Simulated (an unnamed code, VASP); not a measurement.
# Hf (Hf(0001)) in two plane-wave programs

Aim: how closely do two programs agree when they are given the same cell, functional and k mesh?

Method: plane waves, with VASP 6.6.1 beside it; single point at PBE, in the unnamed code.

In doubt: too few empty bands were carried, so the values of those runs are not to be relied on.

## 1. Set-up

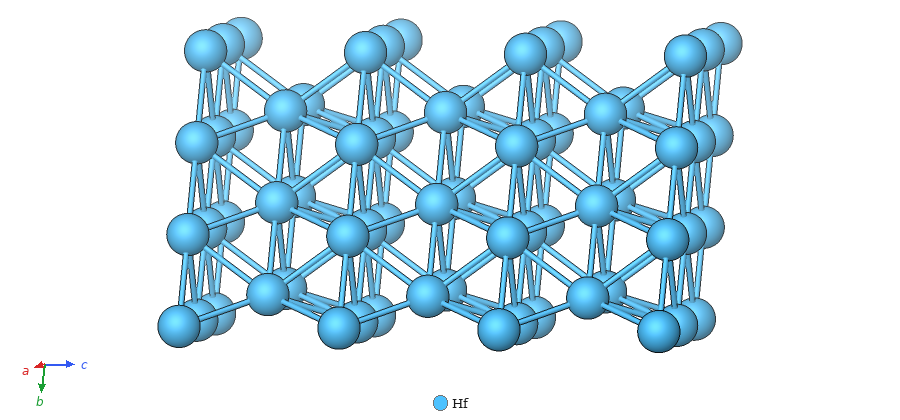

Start, viewed from the side, with the c axis across the page; hafnium blue. 2×3×1 cells are drawn. Some periodic images of atoms are drawn too.

The cell holds 7 atoms: 7 Hf. Cell: a = 3.200 Å, b = 3.200 Å, c = 33.187 Å, α = 90.0°, β = 90.0°, γ = 60.0°. Vacuum lies along c.

## 2. VASP: single point, PBE

A single point gives forces, pressure and levels at one fixed geometry, so differences don't come from the geometry; what else differs is listed under the comparison.

Lines of VASP's logs that name or quote its potential files are left out.

INCAR reads:

```
SYSTEM = Hf
PREC = Normal
ENCUT = 300
EDIFF = 1E-06
NELM = 120
ISMEAR = -1
SIGMA = 0.1
LREAL = .FALSE.
ALGO = Fast
GGA = PE
NBANDS = 32
LORBIT = 11
LWAVE = .FALSE.
LCHARG = .TRUE.
IDIPOL = 3
LDIPOL = .TRUE.
DIPOL = 0.5 0.5 0.5
LVHAR = .TRUE.
LVACPOTAV = .TRUE.
LELF = .TRUE.
NEDOS = 1500
```

POSCAR reads:

```
Hf
1.0
    3.2000000000      0.0000000000      0.0000000000
    1.6000000000      2.7712812921      0.0000000000
    0.0000000000      0.0000000000     33.1872000000
Hf
7
Direct
    0.0000000000      0.0000000000      0.2711888921
    0.6666666667      0.6666666667      0.3474592614
    0.0000000000      0.0000000000      0.4237296307
    0.6666666667      0.6666666667      0.5000000000
    0.0000000000      0.0000000000      0.5762703693
    0.6666666667      0.6666666667      0.6525407386
    0.0000000000      0.0000000000      0.7288111079
```

KPOINTS reads:

```
Automatic mesh
0
Gamma
15 15 1
0 0 0
```

Potentials, in the order of the species: Hf (PBE family, release 64).

Launch:

```bash
$ mpirun -np 2 vasp_std
```

Numbers of over 12 decimals in the logs are rounded to 6 here.

The program printed:

```text
[banner, memory and clock lines left out]
running    2 mpi-ranks, on    1 nodes
 distrk:  each k-point on    2 cores,    1 groups
 distr:  one band on    1 cores,    2 groups

 POSCAR found type information on POSCAR Hf
 POSCAR found :  1 types and       7 ions
 LDA part: xc-table for (Slater+PW92), standard interpolation
 POSCAR, INCAR and KPOINTS ok, starting setup
 FFT: planning ... GRIDC
 FFT: planning ... GRID_SOFT
 FFT: planning ... GRID
 WAVECAR not read
 entering main loop
       N       E                     dE             d eps       ncg     rms          rms(c)
DAV:   1     0.220681782900E+02    0.22068E+02   -0.64691E+03  1728   0.419E+02
DAV:   2    -0.638788414761E+02   -0.85947E+02   -0.77472E+02  2480   0.936E+01
DAV:   3    -0.721521005006E+02   -0.82733E+01   -0.78104E+01  2248   0.267E+01
DAV:   4    -0.725807711945E+02   -0.42867E+00   -0.42394E+00  2760   0.605E+00
DAV:   5    -0.725965227864E+02   -0.15752E-01   -0.15737E-01  2736   0.109E+00    0.238E+01
RMM:   6    -0.115359747336E+03   -0.42763E+02   -0.48327E+01  2687   0.127E+01    0.213E+01
RMM:   7    -0.932811456480E+02    0.22079E+02   -0.18671E+01  2173   0.932E+00    0.194E+01
RMM:   8    -0.731618365332E+02    0.20119E+02   -0.77427E+00  2199   0.667E+00    0.107E+01
RMM:   9    -0.682950557697E+02    0.48668E+01   -0.16409E+00  2057   0.341E+00    0.550E+00
RMM:  10    -0.680987849027E+02    0.19627E+00   -0.44056E-01  2397   0.178E+00    0.380E+00
RMM:  11    -0.679173403506E+02    0.18144E+00   -0.19536E-01  2423   0.119E+00    0.272E+00
RMM:  12    -0.677626006563E+02    0.15474E+00   -0.33411E-01  2243   0.163E+00    0.445E-01
RMM:  13    -0.677650924481E+02   -0.24918E-02   -0.78992E-02  2657   0.711E-01    0.278E-01
RMM:  14    -0.677668348249E+02   -0.17424E-02   -0.80802E-03  2485   0.230E-01    0.213E-01
RMM:  15    -0.677654210693E+02    0.14138E-02   -0.48730E-03  2240   0.200E-01    0.133E-01
RMM:  16    -0.677656087775E+02   -0.18771E-03   -0.22431E-03  2655   0.108E-01    0.132E-01
RMM:  17    -0.677654969287E+02    0.11185E-03   -0.34916E-04  2369   0.481E-02    0.705E-02
RMM:  18    -0.677654808536E+02    0.16075E-04   -0.32649E-04  2139   0.542E-02    0.278E-02
RMM:  19    -0.677654783597E+02    0.24939E-05   -0.54903E-05  2401   0.208E-02    0.852E-03
RMM:  20    -0.677655565318E+02   -0.78172E-04   -0.28486E-05  2387   0.130E-02    0.865E-03
RMM:  21    -0.677655773940E+02   -0.20862E-04   -0.11779E-05  2384   0.696E-03    0.619E-03
RMM:  22    -0.677656039562E+02   -0.26562E-04   -0.83880E-06  2241   0.643E-03    0.318E-03
RMM:  23    -0.677656047607E+02   -0.80449E-06   -0.12765E-06  1615   0.286E-03
|                                                                             |
|           W    W    AA    RRRRR   N    N  II  N    N   GGGG   !!!           |
|           W    W   A  A   R    R  NN   N  II  NN   N  G    G  !!!           |
|           W    W  A    A  R    R  N N  N  II  N N  N  G       !!!           |
|           W WW W  AAAAAA  RRRRR   N  N N  II  N  N N  G  GGG   !            |
|           WW  WW  A    A  R   R   N   NN  II  N   NN  G    G                |
|           W    W  A    A  R    R  N    N  II  N    N   GGGG   !!!           |
|                                                                             |
|     Did not find any points to average over, which means that no vacuum     |
|     field-free region was found. Please increase the size of  your cell     |
|     in the dimension of the dipole correction to obtain accurate            |
|     workfunction values.                                                    |
|                                                                             |

   1 F= -.67765605E+02 E0= -.67620797E+02  d E =-.289616E+00
```

Parts of OUTCAR (step 2):

```text
ion  position               nearest neighbor table
   1  0.000  0.000  0.271-   2 3.13   2 3.13   2 3.13
   2  0.667  0.667  0.347-   1 3.13   3 3.13   1 3.13   3 3.13   1 3.13   3 3.13
   3  0.000  0.000  0.424-   4 3.13   2 3.13   4 3.13   2 3.13   4 3.13   2 3.13
   4  0.667  0.667  0.500-   3 3.13   5 3.13   3 3.13   5 3.13   3 3.13   5 3.13
   5  0.000  0.000  0.576-   4 3.13   6 3.13   4 3.13   6 3.13   4 3.13   6 3.13
   6  0.667  0.667  0.653-   7 3.13   5 3.13   7 3.13   5 3.13   7 3.13   5 3.13
   7  0.000  0.000  0.729-   6 3.13   6 3.13   6 3.13

  LATTYP: Found a hexagonal cell.
 ALAT       =     3.2000000000
 C/A-ratio  =    10.3710000000

 Subroutine GETGRP returns: Found 12 space group operations
 (whereof 12 operations were pure point group operations)

The static configuration has the point symmetry D_3h.

 Found     27 irreducible k-points:

   k-points           NKPTS =     27   k-points in BZ     NKDIM =     27   number of bands    NBANDS=     32

   dimension x,y,z NGX =    14 NGY =   14 NGZ =  144
   dimension x,y,z NGXF=    28 NGYF=   28 NGZF=  288

   ENCUT  =  300.0 eV  22.05 Ry    4.70 a.u.   4.52  4.52 46.87*2*pi/ulx,y,z

   NELECT =      28.0000    total number of electrons

 k-points in reciprocal lattice and weights: Automatic mesh
   0.00000000  0.00000000  0.00000000       0.004
   0.06666667  0.00000000  0.00000000       0.027
   0.13333333  0.00000000  0.00000000       0.027
   0.20000000  0.00000000  0.00000000       0.027
   0.26666667  0.00000000  0.00000000       0.027
   0.33333333  0.00000000  0.00000000       0.027
   0.40000000 -0.00000000  0.00000000       0.027
   0.46666667 -0.00000000  0.00000000       0.027
   0.13333333  0.06666667  0.00000000       0.027
[...]
-0.40000000  0.26666667  0.00000000       0.053
  -0.33333333  0.33333333  0.00000000       0.009

 dipolmoment           0.000000      0.000000     -0.000000 electrons x Angstroem

 average (electrostatic) potential at core
       1 -40.7229       2 -40.2455       3 -40.2644       4 -40.3178       5 -40.2644
       6 -40.2455       7 -40.7229

 E-fermi :   0.8287

 k-point     1 :       0.0000    0.0000    0.0000
  band No.  band energies     occupation
    ...
      5      -3.7367      2.00000
      6      -3.1580      2.00000
      7      -2.8822      2.00000
      8       0.7241      1.48013
      9       0.7837      1.22158
     10       0.9961      0.31587
     11       1.1355      0.08887
     12       1.4129      0.00579
     13       1.4142      0.00571
     14       1.8761      0.00006
    ...

 k-point     2 :       0.0667    0.0000    0.0000
  band No.  band energies     occupation
    ...
      6      -3.0253      2.00000
      7      -2.7489      2.00000
      8       0.6618      1.68292
      9       0.7232      1.48341
     10       0.9024      0.64754
     11       1.0133      0.27266
     12       1.2545      0.02792
     13       1.3690      0.00897
     14       1.6723      0.00043
     15       1.7025      0.00032
    ...

 k-point     3 :       0.1333    0.0000    0.0000
  band No.  band energies     occupation
    ...
      8       0.4073      1.97087
      9       0.4097      1.97017
     10       0.7425      1.40606
     11       0.7485      1.38077
     12       0.9101      0.61399
     13       1.1565      0.07266
     14       1.3098      0.01616
     15       1.3192      0.01471
     16       1.4630      0.00351
     17       1.6810      0.00040
    ...

  Total       -3.1824870     -3.1824870     -3.4289306      0.0000000     -0.0000000     -0.0000000
  in kB      -17.3251108    -17.3251108    -18.6667228      0.0000000     -0.0000000     -0.0000000
  external PRESSURE =     -17.7723148 kB  Pullay stress =       0.0000000 kB

  energy-cutoff  :      300.00
  volume of cell :      294.31
      direct lattice vectors                 reciprocal lattice vectors
     3.200000000  0.000000000  0.000000000     0.312500000 -0.180421959  0.000000000
     1.600000000  2.771281292  0.000000000     0.000000000  0.360843918  0.000000000
     0.000000000  0.000000000 33.187200000     0.000000000  0.000000000  0.030132099

 POSITION                                       TOTAL-FORCE (eV/Angst)
 -----------------------------------------------------------------------------------
      0.00000      0.00000      9.00000         0.000000      0.000000      0.663622
      3.20000      1.84752     11.53120        -0.000000      0.000000     -0.733546
      0.00000      0.00000     14.06240         0.000000      0.000000      0.128056
      3.20000      1.84752     16.59360        -0.000000     -0.000000     -0.000000
      0.00000      0.00000     19.12480         0.000000      0.000000     -0.128056
      3.20000      1.84752     21.65600        -0.000000      0.000000      0.733546
      0.00000      0.00000     24.18720         0.000000     -0.000000     -0.663622
 -----------------------------------------------------------------------------------
    total drift:                                0.000000      0.000000      0.000000

  FREE ENERGIE OF THE ION-ELECTRON SYSTEM (eV)
  ---------------------------------------------------
  free  energy   TOTEN  =       -67.7656047607 eV

  energy  without entropy=      -67.4759892499  energy(sigma->0) =      -67.62079701

 vacuum level on the upper side and lower side of the slab         5.194         5.194

 total charge
# of ion       s       p       d       tot
------------------------------------------
    1        0.630   0.359   1.880   2.869
    2        0.609   0.485   1.981   3.074
    3        0.613   0.482   1.991   3.086
    4        0.613   0.477   1.990   3.080
    5        0.613   0.482   1.991   3.086
    6        0.609   0.485   1.981   3.074
    7        0.630   0.359   1.880   2.869
--------------------------------------------------
tot          4.318   3.128  13.692  21.139

[... 3 further parts left out ...]
```

## 3. The unnamed code: single point, PBE

The unnamed code runs on its default PAW (the set named soft_2) files.

The same cell, functional, mesh and smearing now go to the unnamed code, which takes its cutoff from its data sets.

input.yaml reads:

```yaml
crystal:
  lattice:
    - [3.2, 0.0, 0.0]
    - [1.6, 2.7712812921, 0.0]
    - [0.0, 0.0, 33.1872]
  atoms:
    - { symbol: Hf, position: [0.0, 0.0, 0.2711888921] }
    - { symbol: Hf, position: [0.6666666667, 0.6666666667, 0.3474592614] }
    - { symbol: Hf, position: [0.0, 0.0, 0.4237296307] }
    - { symbol: Hf, position: [0.6666666667, 0.6666666667, 0.5] }
    - { symbol: Hf, position: [0.0, 0.0, 0.5762703693] }
    - { symbol: Hf, position: [0.6666666667, 0.6666666667, 0.6525407386] }
    - { symbol: Hf, position: [0.0, 0.0, 0.7288111079] }
hamiltonian:
  xc: pbe
  pseudopotentials: { kind: paw }
kpoints:
  mp_grid: { grid: [15, 15, 1] }
scf:
  occupations: { method: fermi_dirac, width: 0.1 }
  n_extra_bands: 5
efield:
  axis: 3
  dipole_correction: true
  ramp_width: 0.04
output:
  forces: true
  eigenvalues: true
```

Launch:

```bash
$ dft run input.yaml --threads 4 --pin off --max-ram 9216MiB --backend cpu --events-out ev --progress --plain --runs-dir out
```

The program printed:

```text
scf.n_extra_bands = 5 over 91 filled bands (N_el = 182.0): the run solves 96 bands
Engine: dft, aarch64-unknown-linux-gnu
Pseudopotentials: kind: paw
Pseudopotential: Hf, paw, valence charge 26, recommended cutoff 420 eV (normal), Hf.paw
Functional definition: PBE
  parameter kappa = 0.804
  parameter beta = 0.066725
  exchange = pbe_x(kappa = kappa, mu = beta*pi^2/3)
  correlation = pbe_c(beta = beta)
Crystal: 7 atoms, lattice volume = 294.307 Å³
Basis set: ecut = 420 eV, 5811 PW (Γ), exchange–correlation on 48×48×450 points (8 copies of the dense FFT grid, shifted against one another)
Bands: 96, of which v1, the nominal top of the filled ones, is band 91 counted from 1 (90 counted from 0)
Symmetry: 6 space group operations
k-points: 27 of 225 (time reversal used)
Non-local potential: Hf, projectors of the file, l = 0: 3, l = 1: 2, l = 2: 2, l = 3: 3
PAW form: soft (Blöchl's): semilocal exchange-correlation on the pseudo side does not see the compensation charge
PAW one-centre angular grid: Hf, 590 points (default); XC on 64 Gauss nodes
Initial density: superposition of atomic densities (neutral atoms: chi_scale 0, normalization atom), corrected by the library's trained network
Initial wavefunctions: pseudopotential atomic-orbital guess
Functional: x = pbe(κ = 0.804, μ = 0.219515), c = pbe(β = 0.066725)
SCF iter   1: F=—  HF=-110047.875861 eV  |F-HF|=—  |Δ(HF+E_count)|=         —  Δρ=1.06e-2  dr2=2.23e1  ethr=1.77e-3  p=-0.000 e·Å  D=-1.96e-13 V/Å  ΔV_dip=0.00 eV  dr2_dipole=2.09e-8  V_vac-E_F(+/−)=4.61/4.61 eV  ⟨swp⟩=5.0  Hψ=8071  notcnv=0
efield: sawtooth ramp at fractional position 0.9800 (placed from the atoms, in the widest stretch of the axis that holds none; the zero of the levels goes with the place), width 0.0400; the density the first Hamiltonian is built on has a dipole p = -0.000 e·Å; the dipole correction subtracts the counter field D = -1.96e-13 V/Å, which shifts the + side's vacuum level by +0.00 eV against the − side's; the planar-averaged density in the ramp window peaks in size at 2.2e-5 e/Å³
preconditioner: auto → LDOS  [metal: Δε(μ)=0.025 eV  Ē_g=15.483 eV  σ=0.100 eV  W_gap=0.06  n_scr=92 (ndim 8)  ℏωp=28.1 eV  f_vac=0.435  D(μ)=9.52/eV (n_scr^D=78)  β→1.0]
SCF iter   2: F=—  HF=-110047.642970 eV  |F-HF|=—  |Δ(HF+E_count)|=   2.33e-1  Δρ=2.51e-3  dr2=1.24e-1  ethr=1.77e-3  p=0.000 e·Å  D=2.19e-5 V/Å  ΔV_dip=-0.00 eV  dr2_dipole=3.96e-6  V_vac-E_F(+/−)=4.32/4.32 eV  ⟨swp⟩=1.2  Hψ=3303  notcnv=0
SCF iter   3: F=—  HF=-110047.637537 eV  |F-HF|=—  |Δ(HF+E_count)|=   5.43e-3  Δρ=1.62e-3  dr2=3.39e-2  ethr=6.80e-5  p=0.000 e·Å  D=4.79e-6 V/Å  ΔV_dip=-0.00 eV  dr2_dipole=5.30e-8  V_vac-E_F(+/−)=4.37/4.37 eV  ⟨swp⟩=2.7  Hψ=5016  notcnv=0
SCF iter   4: F=—  HF=-110047.634594 eV  |F-HF|=—  |Δ(HF+E_count)|=   2.94e-3  Δρ=2.86e-4  dr2=6.38e-4  ethr=1.87e-5  p=0.000 e·Å  D=4.38e-6 V/Å  ΔV_dip=-0.00 eV  dr2_dipole=3.28e-8  V_vac-E_F(+/−)=4.36/4.36 eV  ⟨swp⟩=2.0  Hψ=4892  notcnv=0
SCF iter   5: F=—  HF=-110047.634660 eV  |F-HF|=—  |Δ(HF+E_count)|=   6.61e-5  Δρ=1.22e-4  dr2=5.57e-5  ethr=3.50e-7  p=0.000 e·Å  D=3.01e-6 V/Å  ΔV_dip=-0.00 eV  dr2_dipole=3.07e-8  V_vac-E_F(+/−)=4.36/4.36 eV  ⟨swp⟩=2.1  Hψ=4695  notcnv=0
SCF iter   6: F=—  HF=-110047.634383 eV  |F-HF|=—  |Δ(HF+E_count)|=   2.78e-4  Δρ=5.32e-5  dr2=1.70e-5  ethr=3.06e-8  p=0.000 e·Å  D=1.78e-6 V/Å  ΔV_dip=-0.00 eV  dr2_dipole=4.81e-9  V_vac-E_F(+/−)=4.36/4.36 eV  ⟨swp⟩=2.2  Hψ=5074  notcnv=0
SCF iter   7: F=—  HF=-110047.634388 eV  |F-HF|=—  |Δ(HF+E_count)|=   5.81e-6  Δρ=2.23e-5  dr2=2.00e-6  ethr=9.35e-9  p=0.000 e·Å  D=1.12e-6 V/Å  ΔV_dip=-0.00 eV  dr2_dipole=4.93e-10  V_vac-E_F(+/−)=4.36/4.36 eV  ⟨swp⟩=2.1  Hψ=4986  notcnv=0
SCF iter   8: F=—  HF=-110047.634392 eV  |F-HF|=—  |Δ(HF+E_count)|=   3.33e-6  Δρ=8.43e-6  dr2=2.43e-7  ethr=1.10e-9  p=0.000 e·Å  D=5.64e-7 V/Å  ΔV_dip=-0.00 eV  dr2_dipole=1.13e-13  V_vac-E_F(+/−)=4.36/4.36 eV  ⟨swp⟩=2.4  Hψ=4868  notcnv=0
SCF iter   9: F=-110047.634393 eV  HF=-110047.634392 eV  |F-HF|=1.28e-7  |Δ(HF+E_count)|=   8.19e-7  Δρ=2.63e-6  dr2=2.40e-8  ethr=5.49e-11  p=0.000 e·Å  D=2.75e-7 V/Å  ΔV_dip=-0.00 eV  dr2_dipole=1.80e-11  V_vac-E_F(+/−)=4.36/4.36 eV  ⟨swp⟩=6.8  Hψ=13223  notcnv=0
WARN: the bands leave out some 7.085e-3 electrons a cell, over the threshold 1e-3 (by scf.eigensolver.empty_state_threshold): the first level above them, at 8.8837 eV, would hold 1.592e-1 of 2 at k-index 26, k = (0.3333, -0.3333, 0.0000) — raise scf.n_extra_bands (try 110 bands in all)
SCF 1 converged in 9 iterations: F = -110047.634393 eV  dr2 = 2.40e-8
  greatest PAW one-centre occupation: 0.999 electrons in one spin orbital (limit 2), on the Hf atom at site 0 (counted from 0), in its partial waves of l = 0
SCF converged after 9 iterations
Free energy (F): -110047.634393 eV
Harris-Foulkes:  -110047.634392 eV  (|F-HF|=1.28e-7)
Internal energy: -110047.348751 eV  (E = F + TS)
E sigma→0 (E₀):  -110047.491572 eV
Entropy (-TS):   -0.285642 eV (-40.806 meV/atom)
Fermi energy:    8.638985 eV
Dipole field:    D = 0.000005 V/Å  (p = 0.000008 e·Å, saw-weighted, corrected)
Work function:   Φ+ = 4.3608 eV   Φ− = 4.3609 eV
Levels:          The Fermi level and band energies are counted from a zero that moves with the ramp; work functions are not
--- Per-component energies (eV) ---
  E_band       = -1800.452259
  E_kinetic    = 2964.159769
  E_local      = -449166.937054  (includes V_loc(G=0)·N_el)
  E_nonlocal   = -8711.049150
  E_hartree    = 222508.380353
  E_xc         = -2097.667772
  E_vxc        = -1859.072356  (∫ρ·V_xc dr)
  E_paw        = -48493.453998  (= ΣΔE_a)
  E_vpaw       = 9955.645489  (= ΣTr[D̂ρ^β])
  E_aug_tail   = -0.000009  (compensation charges beyond the density's cutoff)
  E_efield     = 0.000000  (sawtooth field / dipole correction)
  E_vefield    = 0.000000  (∫n·V_field dr)
  E_ewald      = 172949.219111
  E_smearing   = -0.285642  (= −TS)
  E_closure    = 0.000000  (closes the sum)
  Σ components = -110047.634393   (vs F -110047.634393, Δ=0.00e0)
--- Forces (eV/Å), atoms counted from 1 ---
  atom   1  Hf     0.00000000    -0.00000000     0.55476753
  atom   2  Hf    -0.00000000     0.00000000    -0.70105012
  atom   3  Hf     0.00000000    -0.00000000     0.13146213
  atom   4  Hf     0.00000000     0.00000000     0.00000027
  atom   5  Hf    -0.00000000    -0.00000000    -0.13146303
  atom   6  Hf     0.00000000     0.00000000     0.70104991
  atom   7  Hf    -0.00000000    -0.00000000    -0.55476791
  max |Σ_I F_I| component: 1.22e-6 eV/Å
--- Band table (eV; the first three rows and the last of 27) ---
  k-point 0: bands = [... 87 lower, 8.9429, 9.2210, 9.2246, 9.6728, 9.6728, 9.6844, 9.7002, 9.7002, ... 1 higher]
  k-point 1: bands = [... 87 lower, 8.8204, 9.0623, 9.1805, 9.4725, 9.5040, 9.5888, 9.6659, 9.7728, ... 1 higher]
  k-point 2: bands = [... 87 lower, 8.5590, 8.7184, 8.9618, 9.1131, 9.1297, 9.2671, 9.4866, 9.7939, ... 1 higher]
  k-point 26: bands = [... 87 lower, 7.2856, 7.6033, 7.6043, 8.4872, 8.5853, 8.6004, 8.8039, 8.8156, ... 1 higher]
```

Elapsed: 25 s, on 4 threads of Arm Neoverse V2, shared host; peak memory 1.2 GiB.

## 4. Differences

Known differences besides the PAW data sets themselves: the data sets hold 182 valence electrons in the unnamed code (default PAW (the set named soft_2) files) and 28 in VASP; the cutoff is 420 eV in the unnamed code and 300 eV in VASP (PREC = Normal); VASP leaves aspherical gradient terms in its spheres out (LASPH is not set), the unnamed code keeps them. Total energies have different zeros and are not compared.

Compared:

| quantity | unnamed code | VASP | difference |
| --- | --- | --- | --- |
| work function, lower of the two faces (eV) | 4.36 | 4.37 | 0.00 |
| work function, higher of the two faces (eV) | 4.36 | 4.37 | 0.00 |

Forces (eV/Å; atoms numbered as in POSCAR):

| atom | unnamed code x, y, z | VASP x, y, z |
| --- | --- | --- |
| Hf1 | 0.000, 0.000, 0.555 | 0.000, 0.000, 0.664 |
| Hf2 | 0.000, 0.000, -0.701 | 0.000, 0.000, -0.734 |
| Hf3 | 0.000, 0.000, 0.131 | 0.000, 0.000, 0.128 |
| Hf4 | 0.000, 0.000, 0.000 | 0.000, 0.000, 0.000 |
| Hf5 | 0.000, 0.000, -0.131 | 0.000, 0.000, -0.128 |
| Hf6 | 0.000, 0.000, 0.701 | 0.000, 0.000, 0.734 |
| Hf7 | 0.000, 0.000, -0.555 | 0.000, 0.000, -0.664 |

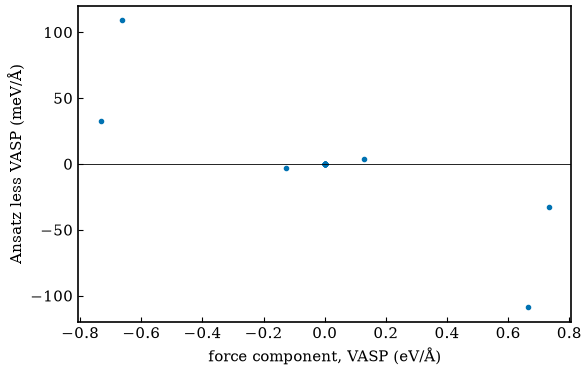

Difference of the force components against their size.

The forces differ by 35 meV/Å r.m.s., which is 11.4 % of the r.m.s. force of 0.31 eV/Å (both taken over all components).

## 5. Looking for the cause

The difference is large enough to ask for its cause, so further runs change the set-up of one program at a time, as the table lists.

| run | r.m.s. force difference (% of the r.m.s. force) |
| --- | --- |
| as above | 11 |
| unnamed code's larger PAW set (cutoff 620 eV) | 12 |
| norm-conserving potentials (cutoff 1143 eV) | 12 |

Wall times of the further runs, in the table's order: the unnamed code 62 s and the unnamed code 1.9 min, on 4 threads of Arm Neoverse V2, shared host.

## 6. What came out

```yaml
r_m_s_force_difference_single_point_pbe: 11 % of the r.m.s. force
```

**Reading.** The r.m.s. force difference is 11 % of the r.m.s. force (single point, PBE), beyond the 3 % picked in this series as the mark of a large difference. For single point, PBE: no further run halves the r.m.s. force difference; only the unnamed code's side was varied, and the unnamed code's runs with other potentials lie closer to each other than to VASP, which for this quantity points to VASP's side; this was not tested here. How closely two codes agree says nothing of how well the functional describes the real material.

[Lines on the potential files, build, host, timing and source positions are cut from VASP's logs without a mark.]

[Logs are printed without paths, hosts, clocks, repeated set-up lines and the standing remarks that a program may print on its own settings, such as how far it seeks lower states.]

[Hosts, paths, dates, database ids (printed as entryN), source tags and the programs' standing remarks are cut or masked in the printed files.]
